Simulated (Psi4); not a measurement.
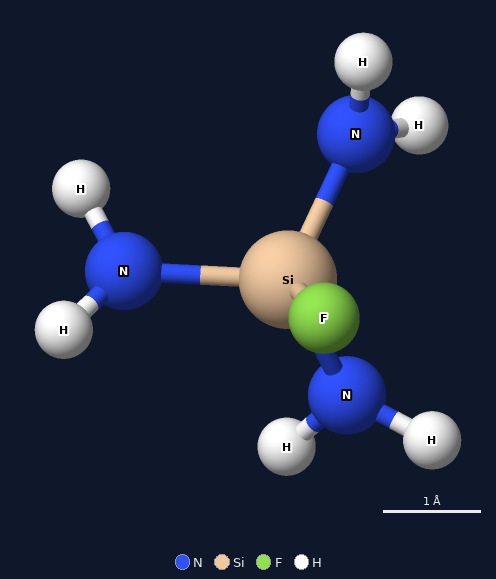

**Figure 1.** The input geometry (ball-and-stick view, seen at a tilt).

## Energy and gradient calculation, with input and output: SiN3H6F

- system: SiN3H6F, SMILES N[Si](N)(N)F
- method: TPSSh/6-311+G**, RKS (Psi4 1.11)

The geometry comes from this level: PBE0-D4/def2-TZVP.

**Input file (fh6n3si.inp)**
```
memory 1600 mb

molecule geom {
  0 1
  N     -1.479800    -0.660900    -0.004000
  Si    -0.084200     0.307600    -0.010500
  N      0.807100     0.058700     1.413100
  N      0.866600    -0.030000    -1.376600
  F     -0.528500     1.851400    -0.074200
  H     -2.324300    -0.402500     0.476200
  H     -1.639700    -1.321400    -0.743700
  H      0.498800    -0.611200     2.095100
  H      1.441800     0.739500     1.792200
  H      0.704000     0.387500    -2.276400
  H      1.803600    -0.375800    -1.270400
  symmetry c1
}

set {
  basis                   6-311+G**
  scf_type                df
  scf_initial_accelerator ediis
}

gradient("tpssh")
```

Launch command:
```bash
psi4 fh6n3si.inp fh6n3si.out -n 1
```

**The program's output**
```
Psi4 1.11 release

gradient() will perform analytic gradient computation.

   => Loading Basis Set <=

    Name: 6-311+G**
    Role: ORBITAL
    Keyword: BASIS

         ---------------------------------------------------------
                                   SCF
                              RKS Reference
                        1 Threads,   1525 MiB Core
         ---------------------------------------------------------

  ==> Geometry <==

    Molecular point group: c1
    Full point group: C1

    Geometry (in Angstrom), charge = 0, multiplicity = 1:

       Center              X                  Y                   Z               Mass
    ------------   -----------------  -----------------  -----------------  -----------------
         N           -1.383062305957    -1.011629054004     0.008361880926    14.003074004430
         SI           0.012537694043    -0.043129054004     0.001861880926    27.976926534650
         N            0.903837694043    -0.292029054004     1.425461880926    14.003074004430
         N            0.963337694043    -0.380729054004    -1.364238119074    14.003074004430
         F           -0.431762305957     1.500670945996    -0.061838119074    18.998403162730
         H           -2.227562305957    -0.753229054004     0.488561880926     1.007825032230
         H           -1.542962305957    -1.672129054004    -0.731338119074     1.007825032230
         H            0.595537694043    -0.961929054004     2.107461880926     1.007825032230
         H            1.538537694043     0.388770945996     1.804561880926     1.007825032230
         H            0.800737694043     0.036770945996    -2.264038119074     1.007825032230
         H            1.900337694043    -0.726529054004    -1.258038119074     1.007825032230

  Running in c1 symmetry.

  Rotational constants: A =      0.12533  B =      0.12495  C =      0.12081 [cm^-1]
  Rotational constants: A =   3757.19049  B =   3745.85269  C =   3621.79905 [MHz]
  Nuclear repulsion =  263.976186331759664

  Charge       = 0
  Multiplicity = 1
  Electrons    = 50
  Nalpha       = 25
  Nbeta        = 25

  ==> Algorithm <==

  SCF Algorithm Type is DF.
  DIIS enabled.
  MOM disabled.
  Fractional occupation disabled.
  Guess Type is SAD.
  Energy threshold   = 1.00e-08
  Density threshold  = 1.00e-08
  Integral threshold = 1.00e-12

  ==> Primary Basis <==

  Basis Set: 6-311+G**
    Blend: 6-311+G**
    Number of shells: 78
    Number of basis functions: 154
    Number of Cartesian functions: 159
    Spherical Harmonics?: true
    Max angular momentum: 2

  ==> DFT Potential <==

   => LibXC <=

    Version 7.1.2

   => Composite Functional: TPSSH <=

    TPSSh Hyb-GGA Exchange-Correlation Functional

    Deriv               =              1
    GGA                 =           TRUE
    Meta                =           TRUE

    Exchange Hybrid     =           TRUE
    MP2 Hybrid          =          FALSE

   => Exchange Functionals <=

    0.9000   Tao, Perdew, Staroverov & Scuseria

   => Exact (HF) Exchange <=

    0.1000               HF

   => Correlation Functionals <=

    1.0000   Tao, Perdew, Staroverov & Scuseria

   => LibXC Density Thresholds  <==

    XC_HYB_MGGA_XC_TPSSH:  1.00E-15

   => Molecular Quadrature <=

    Radial Scheme          =       TREUTLER
    Pruning Scheme         =           NONE
    Nuclear Scheme         =       TREUTLER

    Blocking Scheme        =         OCTREE
    BS radius alpha        =              1
    Pruning alpha          =              1
    Radial Points          =             75
    Spherical Points       =            302
    Total Points           =         237956
    Total Blocks           =           1820
    Max Points             =            256
    Max Functions          =            152
    Weights Tolerance      =       1.00E-15

   => Loading Basis Set <=

    Name: (6-311+G** AUX)
    Role: JKFIT
    Keyword: DF_BASIS_SCF

  ==> Integral Setup <==

  DFHelper Memory: AOs need 0.137 GiB; user supplied 0.137 GiB.
  SCF_SUBTYPE=INCORE selected. In-core MEM_DF algorithm will be used.
  Using in-core AOs.

  ==> MemDFJK: Density-Fitted J/K Matrices <==

    J tasked:                   Yes
    K tasked:                   Yes
    wK tasked:                   No
    Memory [MiB]:               140
    Algorithm:                 Core
    Schwarz Cutoff:           1E-12
    Mask sparsity (%):       2.1251
    Fitting Condition:        1E-10

   => Auxiliary Basis Set <=

  Basis Set: (6-311+G** AUX)
    Blend: HEAVY-AUG-CC-PVTZ-JKFIT
    Number of shells: 222
    Number of basis functions: 742
    Number of Cartesian functions: 914
    Spherical Harmonics?: true
    Max angular momentum: 4

  Cached 50.0% of DFT collocation blocks in 0.943 [GiB].

  Minimum eigenvalue in the overlap matrix is 7.7897820047E-04.
  Reciprocal condition number of the overlap matrix is 8.6622352674E-05.
    Using symmetric orthogonalization.

  ==> Pre-Iterations <==

  SCF Guess: Superposition of Atomic Densities via on-the-fly atomic UHF (no occupation information).

   -------------------------
    Irrep   Nso     Nmo
   -------------------------
     A        154     154
   -------------------------
    Total     154     154
   -------------------------

  ==> Iterations <==

                           Total Energy        Delta E     RMS |[F,P]|

   @DF-RKS iter SAD:  -556.76595498678023   -5.56766e+02   0.00000e+00
   @DF-RKS iter   1:  -556.62511721914927    1.40838e-01   9.67066e-03 EDIIS/DIIS
   @DF-RKS iter   2:  -554.95092089646619    1.67420e+00   1.42106e-02 EDIIS/DIIS
   @DF-RKS iter   3:  -557.46110396894926   -2.51018e+00   1.22235e-03 EDIIS/DIIS
   @DF-RKS iter   4:  -557.46747040598143   -6.36644e-03   1.18891e-03 EDIIS/DIIS
   @DF-RKS iter   5:  -557.47723487287362   -9.76447e-03   1.70479e-04 EDIIS/DIIS
   @DF-RKS iter   6:  -557.47742459477900   -1.89722e-04   5.62771e-05 DIIS
   @DF-RKS iter   7:  -557.47745642387838   -3.18291e-05   8.80822e-06 DIIS
   @DF-RKS iter   8:  -557.47745686975941   -4.45881e-07   1.42453e-06 DIIS
   @DF-RKS iter   9:  -557.47745688803673   -1.82773e-08   3.33203e-07 DIIS
   @DF-RKS iter  10:  -557.47745688892337   -8.86644e-10   1.73441e-07 DIIS
   @DF-RKS iter  11:  -557.47745688920747   -2.84103e-10   3.12141e-08 DIIS
   @DF-RKS iter  12:  -557.47745688921714   -9.66338e-12   1.88783e-09 DIIS
  Energy and wave function converged.

  ==> Post-Iterations <==

   Electrons on quadrature grid:
      Ntotal   =   50.0000104837 ; deviation = 1.048e-05

    Orbital Energies [Eh]
    ---------------------

    Doubly Occupied:

       1A    -66.006117     2A    -24.560167     3A    -14.219637
       4A    -14.219505     5A    -14.219447     6A     -5.240353
       7A     -3.590330     8A     -3.587408     9A     -3.587376
      10A     -1.139124    11A     -0.846965    12A     -0.817526
      13A     -0.817389    14A     -0.526631    15A     -0.479869
      16A     -0.479543    17A     -0.475412    18A     -0.425270
      19A     -0.416466    20A     -0.416285    21A     -0.368801
      22A     -0.368680    23A     -0.250012    24A     -0.249225
      25A     -0.248629

    Virtual:

      26A     -0.012120    27A      0.020766    28A      0.020883
      29A      0.040149    30A      0.074078    31A      0.074402
      32A      0.083021    33A      0.108545    34A      0.108755
      35A      0.113894    36A      0.131500    37A      0.131728
      38A      0.132116    39A      0.147530    40A      0.160991
      41A      0.162650    42A      0.162922    43A      0.177496
      44A      0.178044    45A      0.210037    46A      0.240866
      47A      0.244621    48A      0.245506    49A      0.273863
      50A      0.281055    51A      0.282166    52A      0.303796
      53A      0.344534    54A      0.345343    55A      0.362882
      56A      0.365171    57A      0.366083    58A      0.457512
      59A      0.484239    60A      0.487778    61A      0.541415
      62A      0.569952    63A      0.570759    64A      0.608606
      65A      0.617952    66A      0.694181    67A      0.695971
      68A      0.752239    69A      0.753119    70A      0.774602
      71A      0.837058    72A      0.837990    73A      0.858949
      74A      0.898943    75A      0.902112    76A      0.907712
      77A      0.978725    78A      0.979536    79A      0.985284
      80A      1.099974    81A      1.102188    82A      1.171029
      83A      1.221973    84A      1.223322    85A      1.281278
      86A      1.306283    87A      1.307066    88A      1.307896
      89A      1.444022    90A      1.448079    91A      1.454701
      92A      1.600520    93A      1.604343    94A      1.605914
      95A      1.637264    96A      1.638512    97A      1.670432
      98A      1.808985    99A      1.835560   100A      1.837935
     101A      1.960674   102A      1.999683   103A      2.000596
     104A      2.032041   105A      2.083836   106A      2.087885
     107A      2.116960   108A      2.353431   109A      2.399205
     110A      2.401116   111A      2.429565   112A      2.460108
     113A      2.461499   114A      2.485819   115A      2.538995
     116A      2.539732   117A      2.702847   118A      2.706315
     119A      2.769516   120A      2.821283   121A      2.849228
     122A      2.850287   123A      3.005459   124A      3.008592
     125A      3.010982   126A      3.086574   127A      3.087627
     128A      3.112157   129A      3.799552   130A      3.799850
     131A      3.860481   132A      3.861280   133A      3.895268
     134A      3.908484   135A      3.909755   136A      4.117267
     137A      4.322398   138A      4.382330   139A      4.382949
     140A      4.793444   141A      4.800155   142A      4.800788
     143A      5.815281   144A      6.395353   145A      6.395616
     146A      6.426625   147A     11.506821   148A     11.541057
     149A     11.542838   150A     35.717130   151A     35.717358
     152A     35.770812   153A     67.063304   154A    141.519691

    Final Occupation by Irrep:
              A
    DOCC [    25 ]
    NA   [    25 ]
    NB   [    25 ]

  @DF-RKS Final Energy:  -557.47745688921714

   => Energetics <=

    Nuclear Repulsion Energy =            263.9761863317596635
    One-Electron Energy =               -1294.0639247690644424
    Two-Electron Energy =                 521.9951343250817217
    DFT Exchange-Correlation Energy =     -49.3848527769941441
    Empirical Dispersion Energy =           0.0000000000000000
    VV10 Nonlocal Energy =                  0.0000000000000000
    Total Energy =                       -557.4774568892172510

Computation Completed

Properties will be evaluated at   0.000000,   0.000000,   0.000000 [a0]

Properties computed using the SCF density matrix

 Multipole Moments:

 ------------------------------------------------------------------------------------
     Multipole            Electronic (a.u.)      Nuclear  (a.u.)        Total (a.u.)
 ------------------------------------------------------------------------------------

 L = 1.  Multiply by 2.5417464519 to convert [e a0] to [Debye]
 Dipole X            :         -1.2489686            1.4042266            0.1552580
 Dipole Y            :          4.3498465           -4.8693569           -0.5195104
 Dipole Z            :         -0.1754007            0.1961423            0.0207416
 Magnitude           :                                                    0.5426106

 ------------------------------------------------------------------------------------

	total time  =         37 seconds =       0.62 minutes

         ------------------------------------------------------------
                                   SCF GRAD
         ------------------------------------------------------------

  ==> Geometry <==

    Molecular point group: c1
    Full point group: C1

    Geometry (in Angstrom), charge = 0, multiplicity = 1:

       Center              X                  Y                   Z               Mass
    ------------   -----------------  -----------------  -----------------  -----------------
         N           -1.383062305957    -1.011629054004     0.008361880926    14.003074004430
         SI           0.012537694043    -0.043129054004     0.001861880926    27.976926534650
         N            0.903837694043    -0.292029054004     1.425461880926    14.003074004430
         N            0.963337694043    -0.380729054004    -1.364238119074    14.003074004430
         F           -0.431762305957     1.500670945996    -0.061838119074    18.998403162730
         H           -2.227562305957    -0.753229054004     0.488561880926     1.007825032230
         H           -1.542962305957    -1.672129054004    -0.731338119074     1.007825032230
         H            0.595537694043    -0.961929054004     2.107461880926     1.007825032230
         H            1.538537694043     0.388770945996     1.804561880926     1.007825032230
         H            0.800737694043     0.036770945996    -2.264038119074     1.007825032230
         H            1.900337694043    -0.726529054004    -1.258038119074     1.007825032230

  Nuclear repulsion =  263.976186331759664

  ==> Basis Set <==

  Basis Set: 6-311+G**
    Blend: 6-311+G**
    Number of shells: 78
    Number of basis functions: 154
    Number of Cartesian functions: 159
    Spherical Harmonics?: true
    Max angular momentum: 2

  ==> DFJKGrad: Density-Fitted SCF Gradients <==

    Gradient:                    1
    J tasked:                  Yes
    K tasked:                  Yes
    wK tasked:                  No
    Integrals threads:           1
    Memory [MiB]:             1144
    Schwarz Cutoff:          1E-12
    Fitting Condition:       1E-10

   => Auxiliary Basis Set <=

  Basis Set: (6-311+G** AUX)
    Blend: HEAVY-AUG-CC-PVTZ-JKFIT
    Number of shells: 222
    Number of basis functions: 742
    Number of Cartesian functions: 914
    Spherical Harmonics?: true
    Max angular momentum: 4

  ==> DFT Potential <==

   => LibXC <=

    Version 7.1.2

   => Composite Functional: TPSSH <=

    TPSSh Hyb-GGA Exchange-Correlation Functional

    Deriv               =              1
    GGA                 =           TRUE
    Meta                =           TRUE

    Exchange Hybrid     =           TRUE
    MP2 Hybrid          =          FALSE

   => Exchange Functionals <=

    0.9000   Tao, Perdew, Staroverov & Scuseria

   => Exact (HF) Exchange <=

    0.1000               HF

   => Correlation Functionals <=

    1.0000   Tao, Perdew, Staroverov & Scuseria

   => LibXC Density Thresholds  <==

    XC_HYB_MGGA_XC_TPSSH:  1.00E-15

   => Molecular Quadrature <=

    Radial Scheme          =       TREUTLER
    Pruning Scheme         =           NONE
    Nuclear Scheme         =       TREUTLER

    Blocking Scheme        =         OCTREE
    BS radius alpha        =              1
    Pruning alpha          =              1
    Radial Points          =             75
    Spherical Points       =            302
    Total Points           =         237956
    Total Blocks           =           1820
    Max Points             =            256
    Max Functions          =            152
    Weights Tolerance      =       1.00E-15

  -Total Gradient:
     Atom            X                  Y                   Z
    ------   -----------------  -----------------  -----------------
       1        0.002166599888     0.002395962119    -0.000671876223
       2       -0.002969864560     0.010573677193    -0.000457103428
       3       -0.002155898154     0.001084476905    -0.002230671409
       4       -0.001388879158     0.001394604060     0.002785639290
       5        0.005286969746    -0.018474447629     0.000773281999
       6        0.003784081857    -0.000265323136    -0.001753124378
       7        0.001306144731     0.002871959129     0.002577361832
       8        0.000532573593     0.002424457719    -0.003104548791
       9       -0.002871700508    -0.002248883679    -0.002173700812
      10        0.000051813807    -0.001150654922     0.003951184118
      11       -0.003759117135     0.001400827047     0.000394663676

	total time  =          5 seconds =       0.08 minutes

    Psi4 run time: 0:00:41.73
```

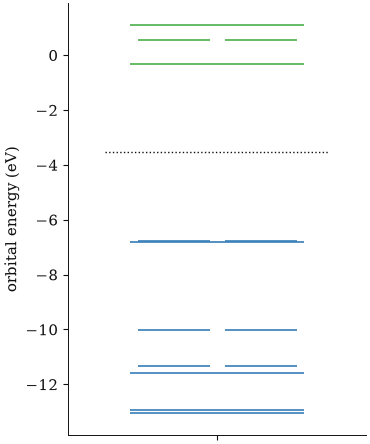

**Figure 2.** Orbital energies near the frontier; the dotted line parts filled from empty levels, and levels within 0.02 eV of each other stand side by side. Highest filled −6.77 eV, lowest empty −0.33 eV, 6.44 eV apart.

**Key numbers**

- outcome: converged
- total energy: −557.477457 hartree
- basis functions: 154
- largest force: 0.989 eV/Å
- HOMO: −6.77 eV
- LUMO: −0.33 eV
- dipole moment: 1.38 D
- hardware: 1 thread of Intel Xeon (Sapphire Rapids), 16 GiB of memory available, shared host
- wall time: 43 s
- peak memory: 1.3 GiB
